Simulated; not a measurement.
Single-point calculation, with input and output: K8Nb8AlO24 (part 1 of 2)

- system: K8Nb8AlO24 (defect cell, 41 atoms in the cell)
- method: DFT, HSE06, PAW, plane waves (unnamed code)

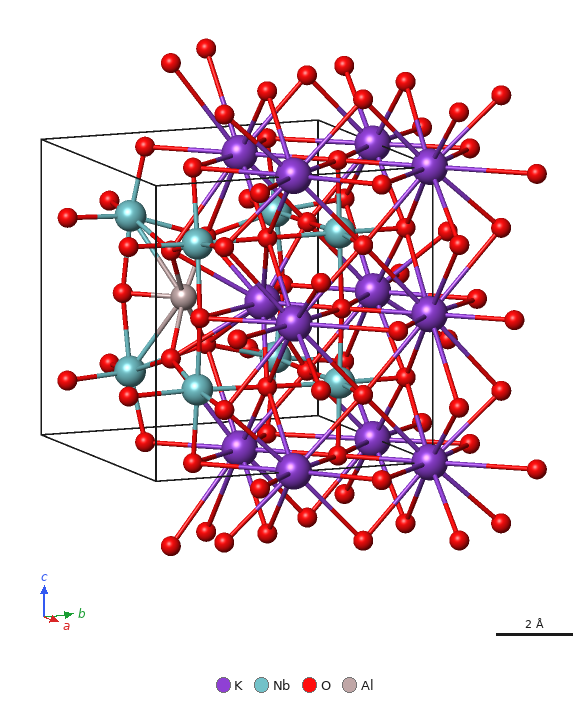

Figure 1. The input geometry (ball-and-stick view of the cell of the calculation, seen slightly off an axis; bonded neighbours outside the cell are drawn too).

**Input file**
```yaml
crystal:
  lattice:
    - [7.972960, 0.000000, 0.000000]
    - [0.000000, 7.972960, 0.000000]
    - [0.000000, 0.000000, 7.972960]
  atoms:
    - { symbol: K, position: [0.991612, 0.992348, 0.998695] }
    - { symbol: K, position: [0.991707, 0.991897, 0.500043] }
    - { symbol: K, position: [0.989349, 0.502081, 0.999475] }
    - { symbol: K, position: [0.988869, 0.503988, 0.499764] }
    - { symbol: K, position: [0.501493, 0.989928, 0.999317] }
    - { symbol: K, position: [0.503861, 0.989759, 0.500001] }
    - { symbol: K, position: [0.506527, 0.507002, 0.999865] }
    - { symbol: K, position: [0.565956, 0.565080, 0.502004], spin: 0.111 }
    - { symbol: Nb, position: [0.226170, 0.227026, 0.235321], spin: 0.111 }
    - { symbol: Nb, position: [0.227707, 0.228099, 0.762385], spin: 0.111 }
    - { symbol: Nb, position: [0.258233, 0.739360, 0.254559] }
    - { symbol: Nb, position: [0.258897, 0.739645, 0.748903] }
    - { symbol: Nb, position: [0.737034, 0.258485, 0.251933] }
    - { symbol: Nb, position: [0.738543, 0.258447, 0.746039] }
    - { symbol: Nb, position: [0.761367, 0.761561, 0.246446] }
    - { symbol: Nb, position: [0.761745, 0.761522, 0.755028] }
    - { symbol: O, position: [0.267467, 0.264694, 0.999939] }
    - { symbol: O, position: [0.209450, 0.207696, 0.499485], spin: 0.111 }
    - { symbol: O, position: [0.253939, 0.710210, 0.997479] }
    - { symbol: O, position: [0.255846, 0.768875, 0.498692] }
    - { symbol: O, position: [0.710303, 0.254162, 0.999413] }
    - { symbol: O, position: [0.769496, 0.255206, 0.499400] }
    - { symbol: O, position: [0.757319, 0.757860, 0.999417] }
    - { symbol: O, position: [0.767135, 0.767468, 0.497894] }
    - { symbol: O, position: [0.992166, 0.250379, 0.223532] }
    - { symbol: O, position: [0.992552, 0.249677, 0.775097] }
    - { symbol: O, position: [0.006801, 0.745305, 0.245127] }
    - { symbol: O, position: [0.006765, 0.745788, 0.751373] }
    - { symbol: O, position: [0.485747, 0.267166, 0.317063], spin: 0.111 }
    - { symbol: O, position: [0.485091, 0.267268, 0.682248], spin: 0.111 }
    - { symbol: O, position: [0.504515, 0.751038, 0.247113] }
    - { symbol: O, position: [0.504917, 0.751755, 0.750350] }
    - { symbol: O, position: [0.248790, 0.991482, 0.223275] }
    - { symbol: O, position: [0.250724, 0.991662, 0.774500] }
    - { symbol: O, position: [0.266200, 0.485695, 0.317237], spin: 0.111 }
    - { symbol: O, position: [0.266107, 0.485647, 0.682037], spin: 0.111 }
    - { symbol: O, position: [0.745228, 0.007252, 0.246198] }
    - { symbol: O, position: [0.744743, 0.007047, 0.751999] }
    - { symbol: O, position: [0.750545, 0.505097, 0.247863] }
    - { symbol: O, position: [0.751575, 0.505140, 0.751394] }
    - { symbol: Al, position: [0.362275, 0.364563, 0.498853], spin: 0.111 }
  symmetry: { detect: false }
kpoints:
  mp_grid: { grid: [1, 1, 1], shift: [0.25, 0.25, 0.25] }
hamiltonian:
  xc: hse06
magnetization:
  spin_polarized: true
scf:
  occupations: { method: fermi_dirac, width: 0.01 }
output:
  forces: true
  eigenvalues: true
  populations: true
  eigenstates: { kpoints: [[0.25, 0.25, 0.25]], e_range: [-6.0, 6.0], localisation: true }
```

Hardware: 8 threads of Arm Neoverse-V1, 14 GiB of memory available, shared host.

Command:
```bash
dft run in.yaml --threads 8 --pin off --max-ram 13300MiB --runs-dir r --events-out ev --progress --plain
```

**Output**
```
Pseudopotentials: kind: paw
Functional definition: HSE06
  parameter a = 0.25
  parameter omega = 0.11/bohr
  exchange = pbe_x - a*pbe_x_sr(omega) + a*exact_x_sr(omega)
  correlation = pbe_c
Crystal: 41 atoms, lattice volume = 506.826 Å³
Basis set: ecut = 420 eV, 9843 PW (Γ), exchange–correlation on 108×108×108 points (8 copies of the dense FFT grid, shifted against one another)
Bands: 203, of which v1, the nominal top of the filled ones, is band 162 counted from 1 (161 counted from 0)
Symmetry: 1 space group operations
k-points: 1
Non-local potential: K, projectors of the file, l = 0: 3, l = 1: 2, l = 2: 2
Non-local potential: Nb, projectors of the file, l = 0: 3, l = 1: 2, l = 2: 2, l = 3: 1
Non-local potential: O, projectors of the file, l = 0: 2, l = 1: 2, l = 2: 1
Non-local potential: Al, projectors of the file, l = 0: 2, l = 1: 2, l = 2: 1
PAW form: soft (Blöchl's): semilocal exchange-correlation on the pseudo side does not see the compensation charge
PAW frozen core: K, regenerated for the run's functional, and the local potential with it (the file was generated under x = pbe(κ = 0.804, μ = 0.2195149727645171), c = pbe(β = 0.06672455060314922))
PAW frozen core: Nb, regenerated for the run's functional, and the local potential with it (the file was generated under x = pbe(κ = 0.804, μ = 0.2195149727645171), c = pbe(β = 0.06672455060314922))
PAW frozen core: O, regenerated for the run's functional, and the local potential with it (the file was generated under x = pbe(κ = 0.804, μ = 0.2195149727645171), c = pbe(β = 0.06672455060314922))
PAW frozen core: Al, regenerated for the run's functional, and the local potential with it (the file was generated under x = pbe(κ = 0.804, μ = 0.2195149727645171), c = pbe(β = 0.06672455060314922))
PAW one-centre angular grid: K, 110 points (default); XC on 64 Gauss nodes
PAW one-centre angular grid: Nb, 590 points (default); XC on 64 Gauss nodes
PAW one-centre angular grid: O, 110 points (default); XC on 96 Gauss nodes
PAW one-centre angular grid: Al, 110 points (default); XC on 64 Gauss nodes
Initial density: superposition of atomic densities (chi_scale 0.1, normalization cell, long waves kept (reshape's long-wave potential 0.13 eV rms))
Starting moments: Σ|m| = 0.999 μB on 9 of 41 sites
Initial wavefunctions: pseudopotential atomic-orbital guess
Functional: x = pbe(κ = 0.804, μ = 0.2195149727645171), c = pbe(β = 0.06672455060314922), warm-up for x = pbe(κ = 0.804, μ = 0.2195149727645171) + 0.25 (exact − pbe) at short range (hse, ω = 0.20786987370883472 Å⁻¹), c = pbe(β = 0.06672455060314922); HSE06 as pw.x's `hse` composes it (authors' and Libxc's form: `xc: wpbeh`)
iter 1 solved again at ethr=1.56e-2 eV; its pass at ethr=1.00e-1 eV (dr2=5.04e1 eV) is discarded
SCF iter   1: F=—  HF=-62925.326258 eV  |F-HF|=—  |Δ(HF+E_count)|=         —  Δρ=3.79e-2 (↑3.78e-2 ↓3.79e-2)  dr2=5.08e1  dr2_m=6.07e-2  M=0.023 μB ∫|m|=0.149 μB  β_m=0.30  ethr=1.56e-2  ⟨swp⟩=4.0  Hψ=2045  notcnv=0
preconditioner: auto → Kerker (q_TF=auto, 2.531 Å⁻¹)  [metal: Δε(μ)=0.001 eV  Ē_g=13.754 eV  σ=0.010 eV  W_gap=0.02  n_scr=146 (ndim 8)  ℏωp=25.7 eV  f_vac=0.000  D(μ)=49.98/eV (n_scr^D=618)]
spin=Collinear: Kerker preconditioning applied to the charge; magnetization (m = ρ↑ − ρ↓) channel mixes plain (no charge-response kernel on spin).
SCF iter   2: F=—  HF=-62919.312200 eV  |F-HF|=—  |Δ(HF+E_count)|=    6.01e0  Δρ=2.61e-2 (↑2.57e-2 ↓2.61e-2)  dr2=2.35e1  dr2_m=3.17e-2  M=0.275 μB ∫|m|=0.326 μB  β_m=0.30  ethr=1.56e-2  ⟨swp⟩=5.0  Hψ=818  notcnv=0
SCF iter   3: F=—  HF=-62915.288220 eV  |F-HF|=—  |Δ(HF+E_count)|=    4.02e0  Δρ=1.68e-2 (↑1.68e-2 ↓1.61e-2)  dr2=6.23e0  dr2_m=2.30e-2  M=0.540 μB ∫|m|=0.582 μB  β_m=0.30  ethr=7.27e-3  ⟨swp⟩=6.0  Hψ=994  notcnv=0
SCF iter   4: F=—  HF=-62914.753761 eV  |F-HF|=—  |Δ(HF+E_count)|=   5.34e-1  Δρ=9.81e-3 (↑9.81e-3 ↓9.54e-3)  dr2=4.77e0  dr2_m=1.49e-2  M=0.536 μB ∫|m|=0.587 μB  β_m=0.30  ethr=1.93e-3  ⟨swp⟩=5.5  Hψ=844  notcnv=0
SCF iter   5: F=—  HF=-62914.071887 eV  |F-HF|=—  |Δ(HF+E_count)|=   6.82e-1  Δρ=6.84e-3 (↑6.84e-3 ↓6.36e-3)  dr2=2.61e0  dr2_m=1.82e-2  M=0.855 μB ∫|m|=0.898 μB  β_m=0.30  ethr=1.48e-3  ⟨swp⟩=9.0  Hψ=950  notcnv=0  defer=2
SCF iter   6: F=—  HF=-62913.910241 eV  |F-HF|=—  |Δ(HF+E_count)|=   1.62e-1  Δρ=6.81e-3 (↑6.81e-3 ↓4.51e-3)  dr2=6.72e-1  dr2_m=3.47e-2  M=1.312 μB ∫|m|=1.340 μB  β_m=0.30  ethr=8.10e-4  ⟨swp⟩=8.0  Hψ=882  notcnv=0  defer=2
SCF iter   7: F=—  HF=-62913.836061 eV  |F-HF|=—  |Δ(HF+E_count)|=   7.42e-2  Δρ=3.81e-3 (↑3.81e-3 ↓3.74e-3)  dr2=3.88e-1  dr2_m=2.95e-2  M=1.622 μB ∫|m|=1.658 μB  β_m=0.30  ethr=2.08e-4  ⟨swp⟩=7.5  Hψ=957  notcnv=0  defer=2
SCF iter   8: F=—  HF=-62913.849205 eV  |F-HF|=—  |Δ(HF+E_count)|=   1.31e-2  Δρ=4.16e-3 (↑3.58e-3 ↓4.16e-3)  dr2=1.22e-1  dr2_m=5.13e-2  M=2.261 μB ∫|m|=2.299 μB  β_m=0.30  ethr=1.20e-4  ⟨swp⟩=2.5  Hψ=813  notcnv=0  defer=1
SCF iter   9: F=—  HF=-62913.882547 eV  |F-HF|=—  |Δ(HF+E_count)|=   3.33e-2  Δρ=4.38e-3 (↑3.94e-3 ↓4.38e-3)  dr2=3.37e-2  dr2_m=6.93e-2  M=2.827 μB ∫|m|=2.882 μB  β_m=0.30  ethr=3.78e-5  ⟨swp⟩=6.0  Hψ=832  notcnv=0  defer=5
SCF iter  10: F=—  HF=-62913.920133 eV  |F-HF|=—  |Δ(HF+E_count)|=   3.76e-2  Δρ=3.46e-3 (↑3.46e-3 ↓3.43e-3)  dr2=1.67e-2  dr2_m=5.14e-2  M=2.990 μB ∫|m|=3.083 μB  β_m=0.30  ethr=1.04e-5  ⟨swp⟩=8.0  Hψ=973  notcnv=0  defer=3
SCF iter  11: F=—  HF=-62913.945772 eV  |F-HF|=—  |Δ(HF+E_count)|=   2.56e-2  Δρ=2.70e-3 (↑2.70e-3 ↓2.45e-3)  dr2=5.10e-3  dr2_m=3.02e-2  M=2.999 μB ∫|m|=3.139 μB  β_m=0.30  ethr=5.18e-6  ⟨swp⟩=7.5  Hψ=979  notcnv=0  defer=2
SCF iter  12: F=—  HF=-62913.961884 eV  |F-HF|=—  |Δ(HF+E_count)|=   1.61e-2  Δρ=2.07e-3 (↑2.07e-3 ↓1.89e-3)  dr2=3.50e-3  dr2_m=1.77e-2  M=3.000 μB ∫|m|=3.186 μB  β_m=0.30  ethr=1.58e-6  ⟨swp⟩=7.0  Hψ=920  notcnv=0  defer=3
SCF iter  13: F=—  HF=-62913.971483 eV  |F-HF|=—  |Δ(HF+E_count)|=   9.60e-3  Δρ=1.59e-3 (↑1.59e-3 ↓1.48e-3)  dr2=3.88e-3  dr2_m=1.06e-2  M=3.000 μB ∫|m|=3.228 μB  β_m=0.30  ethr=1.08e-6  ⟨swp⟩=4.5  Hψ=887  notcnv=0  defer=4
Mixer restart at iter 13: flushing history
spin-set hold released at iteration 13 (site moments contracting): the magnetisation degrees of freedom join the quasi-Newton model from the next iteration; the mixer history was flushed
SCF iter  14: F=—  HF=-62913.977177 eV  |F-HF|=—  |Δ(HF+E_count)|=   5.69e-3  Δρ=1.26e-3 (↑1.26e-3 ↓1.13e-3)  dr2=2.51e-3  dr2_m=6.43e-3  M=3.000 μB ∫|m|=3.264 μB  β_m=0.65  ethr=1.08e-6  ⟨swp⟩=8.0  Hψ=825  notcnv=0  defer=1
SCF iter  15: F=—  HF=-62913.986143 eV  |F-HF|=—  |Δ(HF+E_count)|=   8.97e-3  Δρ=7.84e-4 (↑7.84e-4 ↓2.65e-4)  dr2=7.11e-3  dr2_m=8.90e-4  M=3.000 μB ∫|m|=3.392 μB  β_m=0.64  ethr=7.78e-7  ⟨swp⟩=8.0  Hψ=1211  notcnv=0  defer=1
SCF iter  16: F=—  HF=-62913.986302 eV  |F-HF|=—  |Δ(HF+E_count)|=   1.60e-4  Δρ=3.84e-4 (↑3.84e-4 ↓1.57e-4)  dr2=7.47e-4  dr2_m=2.21e-4  M=3.000 μB ∫|m|=3.416 μB  β_m=0.82  ethr=7.78e-7  ⟨swp⟩=4.0  Hψ=759  notcnv=0
SCF iter  17: F=—  HF=-62913.986578 eV  |F-HF|=—  |Δ(HF+E_count)|=   2.76e-4  Δρ=2.35e-4 (↑2.35e-4 ↓1.07e-4)  dr2=5.42e-4  dr2_m=4.96e-5  M=3.000 μB ∫|m|=3.428 μB  β_m=0.83  ethr=2.31e-7  ⟨swp⟩=5.5  Hψ=1030  notcnv=0
SCF iter  18: F=—  HF=-62913.986581 eV  |F-HF|=—  |Δ(HF+E_count)|=   3.43e-6  Δρ=1.25e-4 (↑1.25e-4 ↓5.27e-5)  dr2=1.50e-4  dr2_m=1.80e-5  M=3.000 μB ∫|m|=3.430 μB  β_m=0.91  ethr=1.68e-7  ⟨swp⟩=6.0  Hψ=833  notcnv=0
SCF iter  19: F=—  HF=-62913.986590 eV  |F-HF|=—  |Δ(HF+E_count)|=   8.24e-6  Δρ=5.48e-5 (↑5.48e-5 ↓2.80e-5)  dr2=4.19e-5  dr2_m=2.49e-6  M=3.000 μB ∫|m|=3.429 μB  β_m=0.89  ethr=4.63e-8  ⟨swp⟩=3.0  Hψ=916  notcnv=0
Initial density: handed on by an earlier stage of this run
Starting moments: Σ|m| = 0.999 μB on 9 of 41 sites; this step starts from the density that it was given
Initial wavefunctions: those handed on with the density
Functional: x = pbe(κ = 0.804, μ = 0.2195149727645171) + 0.25 (exact − pbe) at short range (hse, ω = 0.20786987370883472 Å⁻¹), c = pbe(β = 0.06672455060314922); HSE06 as pw.x's `hse` composes it (authors' and Libxc's form: `xc: wpbeh`)
Exchange kernel: α = 0.2500, screened, ω = 0.2079 Å⁻¹, Wigner–Seitz truncation, v(0) = 776.4164 eV·Å³, q-mesh 1×1×1, nearest image of the exchange supercell L = 7.97 Å, pair-density grid 40×40×40, without the augmentation charges, whose exchange is taken in its separable form (sized by the pseudopotential files, 54×54×54 at the most)
Frozen-core exchange: fock
preconditioner: auto → none  [insulator: Δε(μ)=0.333 eV  Ē_g=15.044 eV  σ=0.010 eV  W_gap=1.00  n_scr=146 (ndim 8)  ℏωp=25.7 eV  f_vac=0.012  D(μ)=0.00/eV (n_scr^D=0)]
Mixer restart at iter 13: flushing history
hybrid outer 1: dexx = +5.733e-1 eV, tail = 7.05e-4 eV
preconditioner: auto → none  [insulator: Δε(μ)=0.714 eV  Ē_g=14.761 eV  σ=0.010 eV  W_gap=1.00  n_scr=146 (ndim 8)  ℏωp=25.7 eV  f_vac=0.014  D(μ)=0.00/eV (n_scr^D=0)]
SCF iter  13: F=—  HF=-62933.404850 eV  |F-HF|=—  |Δ(HF+E_count)|=   9.27e-8  Δρ=1.52e-6 (↑1.52e-6 ↓1.01e-6)  dr2=5.50e-8  dr2_m=2.74e-9  M=3.000 μB ∫|m|=3.846 μB  β_m=0.60  ethr=2.49e-11  ⟨swp⟩=4.5  Hψ=1073  notcnv=0
SCF iter  14: F=—  HF=-62933.404850 eV  |F-HF|=—  |Δ(HF+E_count)|=   1.19e-8  Δρ=1.26e-6 (↑1.26e-6 ↓7.21e-7)  dr2=3.87e-8  dr2_m=1.78e-9  M=3.000 μB ∫|m|=3.846 μB  β_m=0.49  ethr=1.50e-11  ⟨swp⟩=5.0  Hψ=837  notcnv=0
SCF iter  15: F=—  HF=-62933.404850 eV  |F-HF|=—  |Δ(HF+E_count)|=   2.94e-9  Δρ=8.24e-7 (↑8.24e-7 ↓4.02e-7)  dr2=6.79e-9  dr2_m=1.16e-9  M=3.000 μB ∫|m|=3.846 μB  β_m=0.49  ethr=1.04e-11  ⟨swp⟩=4.5  Hψ=955  notcnv=0
SCF iter  16: F=—  HF=-62933.404850 eV  |F-HF|=—  |Δ(HF+E_count)|=   3.11e-9  Δρ=4.05e-7 (↑4.05e-7 ↓2.29e-7)  dr2=1.06e-9  dr2_m=2.93e-10  M=3.000 μB ∫|m|=3.846 μB  β_m=0.53  ethr=4.21e-12 (applied; sched 1.70e-12)  ⟨swp⟩=4.5  Hψ=756  notcnv=0  defer=2
SCF iter  17: F=—  HF=-62933.404850 eV  |F-HF|=—  |Δ(HF+E_count)|=  5.97e-10  Δρ=2.38e-7 (↑2.38e-7 ↓1.74e-7)  dr2=6.13e-10  dr2_m=1.14e-10  M=3.000 μB ∫|m|=3.846 μB  β_m=0.50  ethr=4.07e-12 (applied; sched 1.00e-12)  ⟨swp⟩=2.0  Hψ=729  notcnv=0
SCF iter  18: F=-62933.404850 eV  HF=-62933.404850 eV  |F-HF|=1.46e-11  |Δ(HF+E_count)|=  1.02e-10  Δρ=1.54e-7 (↑1.54e-7 ↓8.23e-8)  dr2=1.09e-10  dr2_m=5.24e-11  M=3.000 μB ∫|m|=3.846 μB  ethr=4.07e-12 (applied; sched 1.00e-12)  ⟨swp⟩=2.0  Hψ=729  notcnv=0
SCF 3 converged in 18 iterations: F = -62933.404850 eV  dr2 = 1.09e-10
  Residual-converged pass: ⟨swp⟩=3.0  Hψ=799  notcnv=0  max |occ|·‖R‖ = 2.6e-7 eV (tolerance 2.7e-7 eV)  dr2=1.19e-10  dr2_m=5.49e-11  dr2_onsite=1.25e-11  max |Δocc| = 1.6e-24
  greatest PAW one-centre occupation: 1.000 electrons in one spin orbital (limit 2), on the Nb atom at site 14 (counted from 0), in its partial waves of l = 0
hybrid outer 2: dexx = +2.318e-4 eV, tail = 1.64e-7 eV, Δε = 5.21e-3 eV (about 2.95e-4 eV left of the loop's levels), ΔF = 1.07e-2 eV/Å (tail 1.26e-3)
```

The HSE06 single point behind this (41 atoms in its input) needed 7.3 min on 8 threads of Arm Neoverse V1. The machine was shared with other jobs. The unnamed code was a development build.
